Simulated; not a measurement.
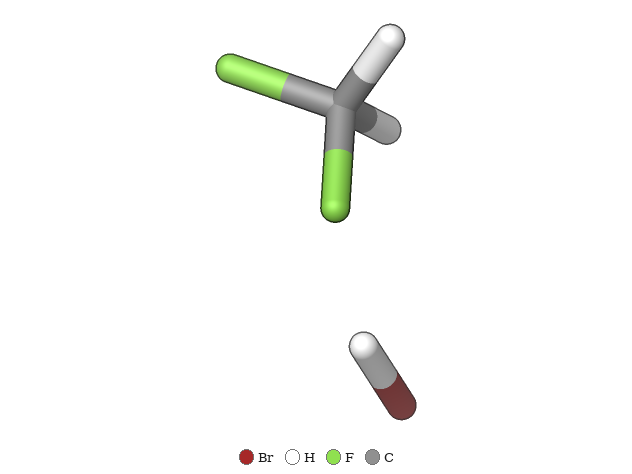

The computed structure is the end point of a PBE-D4/def2-SVP optimisation. No frequency run is at hand to confirm it as a minimum. Method: RKS PBE-D4/def2-SVP.

What does the calculation give?

The species is CH₃BrF₂ (`Br.FCF`).
- dipole moment: 2.02 D
- dispersion correction: −7.9 kJ/mol

Time and hardware: the run behind this (7 atoms in its input) took 17 s of wall time on 4 threads of AMD EPYC 7R43. The host was shared, so the time is rough. The program was a development build.
